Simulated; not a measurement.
# TlS4Br (built on the sites of a database entry of TlClO4): phonons up a ladder of methods, part 2 of 3

Aim: how much do the phonons of TlS4Br (built on the sites of a database entry of TlClO4) hang on the functional and the potentials, and what does each cost?

DFT PBEsol, scalar-relativistic, plane waves, PAW (the session's first sound run).

So far, highest optical mode at the zone centre (no LO-TO term) (cm⁻¹): step 5 (phonons at this level, cutoff 420 eV, level PBEsol, PAW) 320.

The structure was built from a prototype and need not be the compound's stable phase.

### 6. Relaxation at the next level, cutoff 420 eV, level LDA, PAW

LDA is the simplest rung. It overbinds, so a smaller cell is to be expected. The cell is relaxed at this level first, starting from the base cell; the level goes from PBEsol, PAW to LDA, PAW.

This step: DFT LDA, scalar-relativistic, plane waves, PAW.

input.yaml reads:

```yaml
crystal:
  lattice:
    - [0.0, 4.6786403919, 4.6786403919]
    - [4.6786403919, 0.0, 4.6786403919]
    - [4.6786403919, 4.6786403919, 0.0]
  atoms:
    - { symbol: Tl, position: [0.5, 0.5, 0.5] }
    - { symbol: Br, position: [0.0, 0.0, 0.0] }
    - { symbol: S, position: [0.1552696909, 0.1552696909, 0.1552696909] }
    - { symbol: S, position: [0.5341909273, 0.1552696909, 0.1552696909] }
    - { symbol: S, position: [0.1552696909, 0.1552696909, 0.5341909273] }
    - { symbol: S, position: [0.1552696909, 0.5341909273, 0.1552696909] }
kpoints:
  mp_grid: { grid: [8, 8, 8] }
hamiltonian:
  xc: lda
scf:
  occupations: { method: methfessel_paxton, width: 0.2 }
output:
  forces: true
  stress: true
  eigenvalues: true
relax:
  adjacent_minimum: "off"
  f_tol: 0.001
  max_steps: 60
  cell: { stress_tol: 0.01 }
```

On the command line:

```sh
dft run input.yaml --threads 8 --pin off --max-ram 14336MiB --backend cpu --events-out ev --progress --plain --runs-dir out
```

Numbers of over 12 decimals in the logs are rounded to 6 here.

Output:

```text
[...]
Crystal: 6 atoms, lattice volume = 204.828 Å³
Basis set: ecut = 420 eV, 4015 PW (Γ)
Bands: 28, of which v1, the nominal top of the filled ones, is band 22 counted from 1 (21 counted from 0)
Symmetry: 24 space group operations
[...]
k-points: 29 of 512 (time reversal used)
[...]
cell:  # Å, volume = 196.7796 Å³
    - [0, 4.616541, 4.616541]
    - [4.616541, 0, 4.616541]
    - [4.616541, 4.616541, 0]
  atoms:
    - { symbol: Tl, position: [0.5, 0.5, 0.5] }
    - { symbol: Br, position: [1.0283216356474001e-19, 0, 0] }
    - { symbol: S, position: [0.154554, 0.154554, 0.154554] }
    - { symbol: S, position: [0.536338, 0.154554, 0.154554] }
    - { symbol: S, position: [0.154554, 0.154554, 0.536338] }
    - { symbol: S, position: [0.154554, 0.536338, 0.154554] }
[key lines of the parts left out:]
SCF converged after 6 iterations
Free energy (F): -17313.844456 eV
Fermi energy:    3.328134 eV
P = ⅓ Tr σ = -0.0013 GPa (-0.013 kbar)
```

The job ended after 9.2 s (8 threads of Arm Neoverse V2, shared host; peak memory 0.67 GiB; 68 s of CPU time).

Relaxation path:

| step | energy less that of the first step (eV) | largest force component (eV/Å) | pressure (GPa) | volume (Å³) |
| --- | --- | --- | --- | --- |
| 1 | 0.0000 | 0.0144 | -0.98 | 204.83 |
| 2 | -0.0199 | 0.0068 | -0.45 | 200.42 |
| 3 | -0.0256 | 0.0014 | 0.04 | 196.46 |
| 4 | -0.0256 | 0.0003 | 0.00 | 196.78 |
| 5* | -0.0250 | 0.0003 | 0.00 | 196.78 |

Relaxation steps marked * repeat the geometry before them on a plane-wave basis chosen anew for their cell, so energy and pressure can jump there.

The run keeps the 24 symmetry operations that it works with, so distortions that break them were not tested.

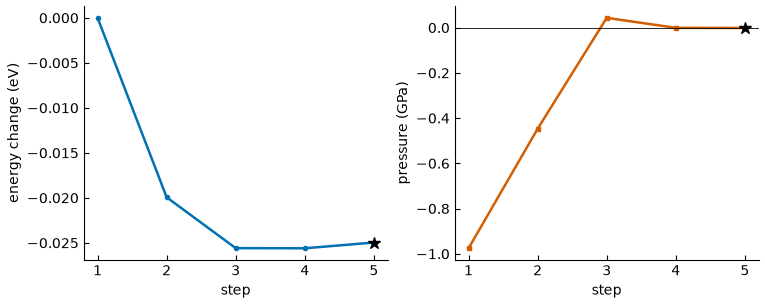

Energy and pressure along the relaxation. Stars mark steps on a basis chosen anew.

| conventional cell, symmetrised | before | after | change |
| --- | --- | --- | --- |
| a (Å) | 9.357 | 9.233 | -1.3 % |
| b (Å) | 9.357 | 9.233 | -1.3 % |
| c (Å) | 9.357 | 9.233 | -1.3 % |
| volume (Å³/atom) | 34.14 | 32.80 | -3.9 % |

The atoms that moved most (Å, as changes of fractional coordinates times the final cell):

| atom | dx | dy | dz | length |
| --- | --- | --- | --- | --- |
| S3 | -0.007 | -0.007 | -0.007 | 0.011 |
| S4 | -0.007 | 0.007 | 0.007 | 0.011 |
| S6 | 0.007 | -0.007 | 0.007 | 0.011 |
| S5 | 0.007 | 0.007 | -0.007 | 0.011 |

The relaxed structure:

```cif
data_structure
_symmetry_space_group_name_H-M 'P 1'
_symmetry_Int_Tables_number 1
_cell_length_a 6.5288
_cell_length_b 6.5288
_cell_length_c 6.5288
_cell_angle_alpha 60.000
_cell_angle_beta 60.000
_cell_angle_gamma 60.000
_cell_volume 196.78
loop_
_atom_site_label
_atom_site_type_symbol
_atom_site_fract_x
_atom_site_fract_y
_atom_site_fract_z
_atom_site_occupancy
Tl1 Tl 0.50000 0.50000 0.50000 1
Br2 Br 0.00000 0.00000 0.00000 1
S3 S 0.15455 0.15455 0.15455 1
S4 S 0.53634 0.15455 0.15455 1
S5 S 0.15455 0.15455 0.53634 1
S6 S 0.15455 0.53634 0.15455 1
```

This step gave:

```yaml
pressure: -0.001328 GPa
volume_per_atom: 32.80 Å³
```

The volume is 32.80 Å³/atom, -3.9 % against the base level.

The cell shrank by 3.9 % in volume. First to last step the energy falls by 0.025 eV, across changes of basis; the largest move, 0.011 Å, is that of S3 and 3 other atoms alike.

### 7. Phonons at this level, cutoff 420 eV, level LDA, PAW

Phonons at this level's own cell.

input.yaml reads:

```yaml
crystal:
  lattice:
    - [0.0, 4.6165406886, 4.6165406886]
    - [4.6165406886, 0.0, 4.6165406886]
    - [4.6165406886, 4.6165406886, 0.0]
  atoms:
    - { symbol: Tl, position: [0.5, 0.5, 0.5] }
    - { symbol: Br, position: [0.0, 0.0, 0.0] }
    - { symbol: S, position: [0.1545540338, 0.1545540338, 0.1545540338] }
    - { symbol: S, position: [0.5363378986, 0.1545540338, 0.1545540338] }
    - { symbol: S, position: [0.1545540338, 0.1545540338, 0.5363378986] }
    - { symbol: S, position: [0.1545540338, 0.5363378986, 0.1545540338] }
kpoints:
  mp_grid: { grid: [8, 8, 8] }
hamiltonian:
  xc: lda
scf:
  occupations: { method: methfessel_paxton, width: 0.2 }
output:
  eigenvalues: true
phonons:
  method: dfpt
```

Output:

```text
[...]
Crystal: 6 atoms, lattice volume = 196.780 Å³
Basis set: ecut = 420 eV, 3839 PW (Γ), exchange–correlation on 90×90×90 points (8 copies of the dense FFT grid, shifted against one another)
Bands: 28, of which v1, the nominal top of the filled ones, is band 22 counted from 1 (21 counted from 0)
Symmetry: 24 space group operations
k-points: 150 of 512 (irreducible under 2 space group operations, time reversal used)
[...]
k-point 1: bands = [... 18 lower, 1.2867, 1.3812, 3.4101, 3.4101, 3.5691, 4.2862, 4.4065, 4.4065, ... 2 higher]
  k-point 2: bands = [... 18 lower, 1.0478, 1.3090, 3.2348, 3.2348, 3.5735, 4.4152, 4.6120, 4.6120, ... 2 higher]
  k-point 149: bands = [... 18 lower, 0.5669, 0.8867, 3.1636, 3.1636, 3.5798, 4.6882, 4.7515, 4.7515, ... 2 higher]
[...]
ASR residual: 5.314e-5 → 0.000e0 eV/Å²; symmetrization residual: 1.076e-5 eV/Å²
  ASR residual per site (eV/Å²): 1.24e-5 5.31e-5 1.34e-5 1.34e-5 1.34e-5 1.34e-5
[...]
[key lines of the parts left out:]
SCF converged after 10 iterations
Free energy (F): -17313.844459 eV
Fermi energy:    3.328134 eV
```

Run time: 46 s. Hardware: 8 threads; peak memory 2.9 GiB.

Patterns of degenerate modes are one choice out of their space. Modes at Γ, with each element's share of the kinetic energy (negative means imaginary):

| mode | frequency (cm⁻¹) | symmetry | Tl % | Br % | S % |
| --- | --- | --- | --- | --- | --- |
| 1 | -299.9 | T2 | 0 | 2 | 98 |
| 2 | -299.9 | T2 | 0 | 2 | 98 |
| 3 | -299.9 | T2 | 0 | 2 | 98 |
| 4 | -223.6 | E | 0 | 0 | 100 |
| 5 | -223.6 | E | 0 | 0 | 100 |
| 6 | -106.2 | T1 | 0 | 0 | 100 |
| 7 | -106.2 | T1 | 0 | 0 | 100 |
| 8 | -106.2 | T1 | 0 | 0 | 100 |
| 9 | -45.2 | T2 | 50 | 12 | 39 |
| 10 | -45.2 | T2 | 50 | 12 | 39 |
| 11 | -45.2 | T2 | 50 | 12 | 39 |
| 12 | 0.0 | acoustic | 50 | 19 | 31 |
| 13 | 0.0 | acoustic | 50 | 19 | 31 |
| 14 | 0.0 | acoustic | 50 | 19 | 31 |
| 15 | 127.1 | T2 | 1 | 67 | 32 |
| 16 | 127.1 | T2 | 1 | 67 | 32 |
| 17 | 127.1 | T2 | 1 | 67 | 32 |
| 18 | 328.0 | A1 | 0 | 0 | 100 |

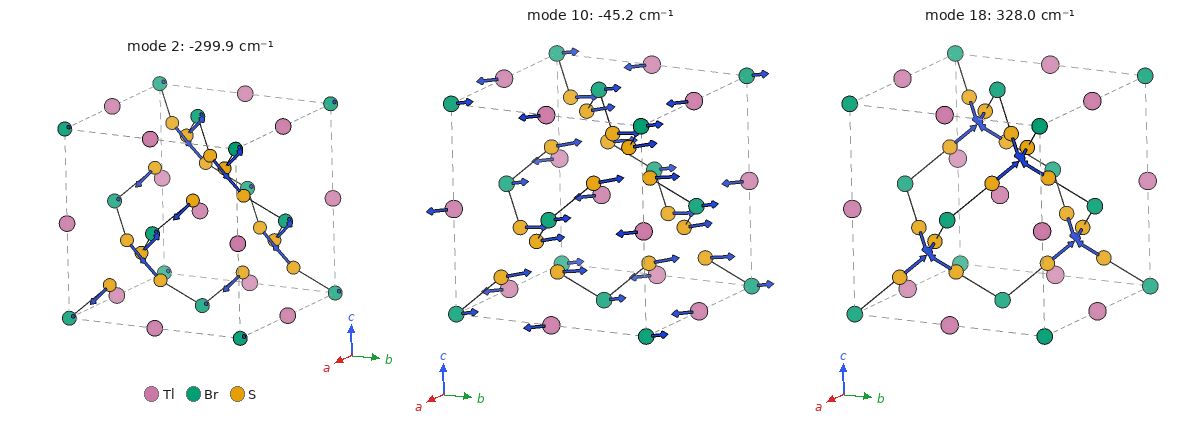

Displacement patterns of modes 2, 10 and 18 at Γ; arrows are exaggerated. Bonds to atoms that aren't drawn are left out. Some periodic images of atoms are drawn too.

The highest optical mode at the zone centre (no LO-TO term) is 328.0 cm⁻¹, +7.8 cm⁻¹ against the base run, at a volume -3.9 % from the base. Acoustic zeros apart, the lowest mode solved is imaginary, 299.9i cm⁻¹, so the energy falls along it.

### 8. Relaxation at the next level, cutoff 420 eV, level PBE, PAW

PBE is the common GGA; it tends to give cells a little large. The cell is relaxed at this level first, starting from the base cell; the level goes from PBEsol, PAW to PBE, PAW.

This step: DFT PBE, scalar-relativistic, plane waves, PAW.

input.yaml reads:

```yaml
crystal:
  lattice:
    - [0.0, 4.6786403919, 4.6786403919]
    - [4.6786403919, 0.0, 4.6786403919]
    - [4.6786403919, 4.6786403919, 0.0]
  atoms:
    - { symbol: Tl, position: [0.5, 0.5, 0.5] }
    - { symbol: Br, position: [0.0, 0.0, 0.0] }
    - { symbol: S, position: [0.1552696909, 0.1552696909, 0.1552696909] }
    - { symbol: S, position: [0.5341909273, 0.1552696909, 0.1552696909] }
    - { symbol: S, position: [0.1552696909, 0.1552696909, 0.5341909273] }
    - { symbol: S, position: [0.1552696909, 0.5341909273, 0.1552696909] }
kpoints:
  mp_grid: { grid: [8, 8, 8] }
hamiltonian:
  xc: pbe
scf:
  occupations: { method: methfessel_paxton, width: 0.2 }
output:
  forces: true
  stress: true
  eigenvalues: true
relax:
  adjacent_minimum: "off"
  f_tol: 0.001
  max_steps: 60
  cell: { stress_tol: 0.01 }
```

Output:

```text
[...]
Crystal: 6 atoms, lattice volume = 204.828 Å³
Basis set: ecut = 420 eV, 4015 PW (Γ), exchange–correlation on 90×90×90 points (8 copies of the dense FFT grid, shifted against one another)
Bands: 28, of which v1, the nominal top of the filled ones, is band 22 counted from 1 (21 counted from 0)
Symmetry: 24 space group operations
[...]
cell:  # Å, volume = 219.9007 Å³
    - [0, 4.790699, 4.790699]
    - [4.790699, 0, 4.790699]
    - [4.790699, 4.790699, 0]
  atoms:
    - { symbol: Tl, position: [0.5, 0.5, 0.5] }
    - { symbol: Br, position: [-1.2359170832193015e-19, 0, 0] }
    - { symbol: S, position: [0.156332, 0.156332, 0.156332] }
    - { symbol: S, position: [0.531005, 0.156332, 0.156332] }
    - { symbol: S, position: [0.156332, 0.156332, 0.531005] }
    - { symbol: S, position: [0.156332, 0.531005, 0.156332] }
[key lines of the parts left out:]
SCF converged after 7 iterations
Free energy (F): -17831.258146 eV
Fermi energy:    2.708402 eV
P = ⅓ Tr σ = 0.0021 GPa (0.021 kbar)
```

It took 12 s on 8 threads; peak memory 0.72 GiB; 86 s of CPU time.

The steps of the relaxation:

| step | energy less that of the first step (eV) | largest force component (eV/Å) | pressure (GPa) | volume (Å³) |
| --- | --- | --- | --- | --- |
| 1 | 0.0000 | 0.0668 | 1.64 | 204.83 |
| 2 | -0.0515 | 0.0119 | 0.72 | 212.11 |
| 3 | -0.0672 | 0.0089 | 0.07 | 218.78 |
| 4 | -0.0672 | 0.0255 | 0.07 | 219.77 |
| 5 | -0.0675 | 0.0002 | 0.00 | 219.90 |
| 6* | -0.0684 | 0.0001 | 0.00 | 219.90 |

Relaxation steps marked * repeat the geometry before them on a plane-wave basis chosen anew for their cell, so energy and pressure can jump there.

Forces are held to the 24 operations that the run works with; a distortion that breaks them can't arise in this run.

| conventional cell, symmetrised | before | after | change |
| --- | --- | --- | --- |
| a (Å) | 9.357 | 9.581 | +2.4 % |
| b (Å) | 9.357 | 9.581 | +2.4 % |
| c (Å) | 9.357 | 9.581 | +2.4 % |
| volume (Å³/atom) | 34.14 | 36.65 | +7.4 % |

The atoms that moved most (Å, as changes of fractional coordinates times the final cell):

| atom | dx | dy | dz | length |
| --- | --- | --- | --- | --- |
| S3 | 0.010 | 0.010 | 0.010 | 0.018 |
| S4 | 0.010 | -0.010 | -0.010 | 0.018 |
| S6 | -0.010 | 0.010 | -0.010 | 0.018 |
| S5 | -0.010 | -0.010 | 0.010 | 0.018 |

The volume is 36.65 Å³/atom, +7.4 % against the base level.

### 9. Phonons at this level, cutoff 420 eV, level PBE, PAW

Phonons at this level's own cell.

input.yaml reads:

```yaml
crystal:
  lattice:
    - [0.0, 4.7906991428, 4.7906991428]
    - [4.7906991428, 0.0, 4.7906991428]
    - [4.7906991428, 4.7906991428, 0.0]
  atoms:
    - { symbol: Tl, position: [0.5, 0.5, 0.5] }
    - { symbol: Br, position: [0.0, 0.0, 0.0] }
    - { symbol: S, position: [0.1563316783, 0.1563316783, 0.1563316783] }
    - { symbol: S, position: [0.5310049651, 0.1563316783, 0.1563316783] }
    - { symbol: S, position: [0.1563316783, 0.1563316783, 0.5310049651] }
    - { symbol: S, position: [0.1563316783, 0.5310049651, 0.1563316783] }
kpoints:
  mp_grid: { grid: [8, 8, 8] }
hamiltonian:
  xc: pbe
scf:
  occupations: { method: methfessel_paxton, width: 0.2 }
output:
  eigenvalues: true
phonons:
  method: dfpt
```

Output:

```text
[...]
Crystal: 6 atoms, lattice volume = 219.901 Å³
Basis set: ecut = 420 eV, 4285 PW (Γ), exchange–correlation on 96×96×96 points (8 copies of the dense FFT grid, shifted against one another)
Bands: 28, of which v1, the nominal top of the filled ones, is band 22 counted from 1 (21 counted from 0)
Symmetry: 24 space group operations
k-points: 150 of 512 (irreducible under 2 space group operations, time reversal used)
[...]
k-point 1: bands = [... 18 lower, 0.6569, 0.7143, 2.7776, 2.7776, 2.8789, 3.6380, 3.7146, 3.7146, ... 2 higher]
  k-point 2: bands = [... 18 lower, 0.4679, 0.6295, 2.6475, 2.6475, 2.8819, 3.7395, 3.8792, 3.8792, ... 2 higher]
  k-point 149: bands = [... 18 lower, 0.1163, 0.2989, 2.5785, 2.5785, 2.8862, 3.9308, 3.9996, 3.9996, ... 2 higher]
[...]
ASR residual: 8.418e-5 → 0.000e0 eV/Å²; symmetrization residual: 3.744e-6 eV/Å²
  ASR residual per site (eV/Å²): 3.93e-5 8.42e-5 3.43e-5 3.43e-5 3.43e-5 3.43e-5
[...]
[key lines of the parts left out:]
SCF converged after 10 iterations
Free energy (F): -17831.258146 eV
Fermi energy:    2.708403 eV
```

Run time: 49 s. Hardware: 8 threads; peak memory 3.2 GiB.

Patterns of degenerate modes are one choice out of their space. The modes at Γ (shares of kinetic energy by element, %) (negative means imaginary):

| mode | frequency (cm⁻¹) | symmetry | Tl % | Br % | S % |
| --- | --- | --- | --- | --- | --- |
| 1 | -309.8 | T2 | 0 | 2 | 98 |
| 2 | -309.8 | T2 | 0 | 2 | 98 |
| 3 | -309.8 | T2 | 0 | 2 | 98 |
| 4 | -251.2 | E | 0 | 0 | 100 |
| 5 | -251.2 | E | 0 | 0 | 100 |
| 6 | -80.1 | T1 | 0 | 0 | 100 |
| 7 | -80.1 | T1 | 0 | 0 | 100 |
| 8 | -80.1 | T1 | 0 | 0 | 100 |
| 9 | -42.2 | T2 | 49 | 9 | 42 |
| 10 | -42.2 | T2 | 49 | 9 | 42 |
| 11 | -42.2 | T2 | 49 | 9 | 42 |
| 12 | 0.0 | acoustic | 50 | 19 | 31 |
| 13 | 0.0 | acoustic | 50 | 19 | 31 |
| 14 | 0.0 | acoustic | 50 | 19 | 31 |
| 15 | 100.6 | T2 | 1 | 70 | 29 |
| 16 | 100.6 | T2 | 1 | 70 | 29 |
| 17 | 100.6 | T2 | 1 | 70 | 29 |
| 18 | 302.5 | A1 | 0 | 0 | 100 |

The highest optical mode at the zone centre (no LO-TO term) is 302.5 cm⁻¹, -17.6 cm⁻¹ against the base run, at a volume +7.4 % from the base. Acoustic zeros apart, the lowest mode solved is imaginary, 309.8i cm⁻¹, so the energy falls along it.

### 10. Relaxation at the next level, cutoff 420 eV, level PBE+D4, PAW

PBE is the common GGA; it tends to give cells a little large. A dispersion correction is added, which pulls weakly bound parts together and so changes the cell and the soft modes. The cell is relaxed at this level first, starting from the base cell; the level goes from PBEsol, PAW to PBE+D4, PAW. More than one thing changes, so a shift can't be laid on one alone.

This step: DFT PBE+D4, scalar-relativistic, plane waves, PAW.

input.yaml reads:

```yaml
crystal:
  lattice:
    - [0.0, 4.6786403919, 4.6786403919]
    - [4.6786403919, 0.0, 4.6786403919]
    - [4.6786403919, 4.6786403919, 0.0]
  atoms:
    - { symbol: Tl, position: [0.5, 0.5, 0.5] }
    - { symbol: Br, position: [0.0, 0.0, 0.0] }
    - { symbol: S, position: [0.1552696909, 0.1552696909, 0.1552696909] }
    - { symbol: S, position: [0.5341909273, 0.1552696909, 0.1552696909] }
    - { symbol: S, position: [0.1552696909, 0.1552696909, 0.5341909273] }
    - { symbol: S, position: [0.1552696909, 0.5341909273, 0.1552696909] }
kpoints:
  mp_grid: { grid: [8, 8, 8] }
hamiltonian:
  xc: pbe
  dispersion: d4
scf:
  occupations: { method: methfessel_paxton, width: 0.2 }
output:
  forces: true
  stress: true
  eigenvalues: true
  write_density: true
  write_potential: true
  elf: true
  volumetric_format: npy
relax:
  adjacent_minimum: "off"
  f_tol: 0.001
  max_steps: 60
  cell: { stress_tol: 0.01 }
```

Output:

```text
[...]
Crystal: 6 atoms, lattice volume = 204.828 Å³
Basis set: ecut = 420 eV, 4015 PW (Γ), exchange–correlation on 90×90×90 points (8 copies of the dense FFT grid, shifted against one another)
Bands: 28, of which v1, the nominal top of the filled ones, is band 22 counted from 1 (21 counted from 0)
Symmetry: 24 space group operations
[...]
cell:  # Å, volume = 207.8405 Å³
    - [0, 4.701467, 4.701467]
    - [4.701467, 0, 4.701467]
    - [4.701467, 4.701467, 0]
  atoms:
    - { symbol: Tl, position: [0.5, 0.5, 0.5] }
    - { symbol: Br, position: [0, 0, 0] }
    - { symbol: S, position: [0.154888, 0.154888, 0.154888] }
    - { symbol: S, position: [0.535337, 0.154888, 0.154888] }
    - { symbol: S, position: [0.154888, 0.154888, 0.535337] }
    - { symbol: S, position: [0.154888, 0.535337, 0.154888] }
[key lines of the parts left out:]
SCF converged after 6 iterations
Free energy (F): -17832.748902 eV
Fermi energy:    3.122173 eV
P = ⅓ Tr σ = -0.0016 GPa (-0.016 kbar)
```

Elapsed: 9.8 s, on 8 threads; peak memory 0.7 GiB; 73 s of CPU time.

The steps of the relaxation:

| step | energy less that of the first step (eV) | largest force component (eV/Å) | pressure (GPa) | volume (Å³) |
| --- | --- | --- | --- | --- |
| 1 | 0.0000 | 0.0789 | 0.47 | 204.83 |
| 2 | -0.0046 | 0.0393 | 0.21 | 206.53 |
| 3 | -0.0059 | 0.0031 | 0.00 | 207.85 |
| 4 | -0.0059 | 0.0006 | 0.00 | 207.84 |
| 5* | -0.0061 | 0.0006 | 0.00 | 207.84 |

Relaxation steps marked * repeat the geometry before them on a plane-wave basis chosen anew for their cell, so energy and pressure can jump there.

Forces are held to the 24 operations that the run works with; a distortion that breaks them can't arise in this run.

| conventional cell, symmetrised | before | after | change |
| --- | --- | --- | --- |
| a (Å) | 9.357 | 9.403 | +0.5 % |
| b (Å) | 9.357 | 9.403 | +0.5 % |
| c (Å) | 9.357 | 9.403 | +0.5 % |
| volume (Å³/atom) | 34.14 | 34.64 | +1.5 % |

Final coordinates:

```cif
data_structure
_symmetry_space_group_name_H-M 'P 1'
_symmetry_Int_Tables_number 1
_cell_length_a 6.6489
_cell_length_b 6.6489
_cell_length_c 6.6489
_cell_angle_alpha 60.000
_cell_angle_beta 60.000
_cell_angle_gamma 60.000
_cell_volume 207.84
loop_
_atom_site_label
_atom_site_type_symbol
_atom_site_fract_x
_atom_site_fract_y
_atom_site_fract_z
_atom_site_occupancy
Tl1 Tl 0.50000 0.50000 0.50000 1
Br2 Br 0.00000 0.00000 0.00000 1
S3 S 0.15489 0.15489 0.15489 1
S4 S 0.53534 0.15489 0.15489 1
S5 S 0.15489 0.15489 0.53534 1
S6 S 0.15489 0.53534 0.15489 1
```

The volume is 34.64 Å³/atom, +1.5 % against the base level.

### 11. Phonons at this level, cutoff 420 eV, level PBE+D4, PAW

Phonons at this level's own cell.

input.yaml reads:

```yaml
crystal:
  lattice:
    - [0.0, 4.7014673905, 4.7014673905]
    - [4.7014673905, 0.0, 4.7014673905]
    - [4.7014673905, 4.7014673905, 0.0]
  atoms:
    - { symbol: Tl, position: [0.5, 0.5, 0.5] }
    - { symbol: Br, position: [0.0, 0.0, 0.0] }
    - { symbol: S, position: [0.1548877483, 0.1548877483, 0.1548877483] }
    - { symbol: S, position: [0.5353367552, 0.1548877483, 0.1548877483] }
    - { symbol: S, position: [0.1548877483, 0.1548877483, 0.5353367552] }
    - { symbol: S, position: [0.1548877483, 0.5353367552, 0.1548877483] }
kpoints:
  mp_grid: { grid: [8, 8, 8] }
hamiltonian:
  xc: pbe
  dispersion: d4
scf:
  occupations: { method: methfessel_paxton, width: 0.2 }
output:
  eigenvalues: true
phonons:
  method: dfpt
```

Output:

```text
[...]
Crystal: 6 atoms, lattice volume = 207.841 Å³
Basis set: ecut = 420 eV, 4015 PW (Γ), exchange–correlation on 90×90×90 points (8 copies of the dense FFT grid, shifted against one another)
Bands: 28, of which v1, the nominal top of the filled ones, is band 22 counted from 1 (21 counted from 0)
Symmetry: 24 space group operations
k-points: 150 of 512 (irreducible under 2 space group operations, time reversal used)
[...]
ASR residual: 4.243e-5 → 0.000e0 eV/Å²; symmetrization residual: 2.535e-5 eV/Å²
  pairwise dispersion correction: d4 (s6 = 1.0, s8 = 0.95948085, s9 = 1.0, a1 = 0.38574991, a2_bohr = 4.80688534), with the weights of each atom's references fixed at the reference crystal's, and the forces and stress that the weights' published response gives there kept as a pressure on the atom's counted neighbours (hamiltonian.dispersion)
  ASR residual per site (eV/Å²): 3.10e-5 4.24e-5 3.91e-5 3.91e-5 3.91e-5 3.91e-5
[...]
[key lines of the parts left out:]
SCF converged after 10 iterations
Free energy (F): -17832.748902 eV
Fermi energy:    3.122173 eV
```

Run time: 48 s. Hardware: 8 threads; peak memory 3.1 GiB.

The highest optical mode at the zone centre (no LO-TO term) is 310.0 cm⁻¹, -10.2 cm⁻¹ against the base run, at a volume +1.5 % from the base. Acoustic zeros apart, the lowest mode solved is imaginary, 309.1i cm⁻¹, so the energy falls along it.

(Part 2 of 3 ends here.)

[Logs are printed without paths, hosts, clocks, repeated set-up lines and the standing remarks that a program may print on its own settings, such as how far it seeks lower states.]

[Hosts, paths, dates, database ids (printed as entryN), source tags and the programs' standing remarks are cut or masked in the printed files.]
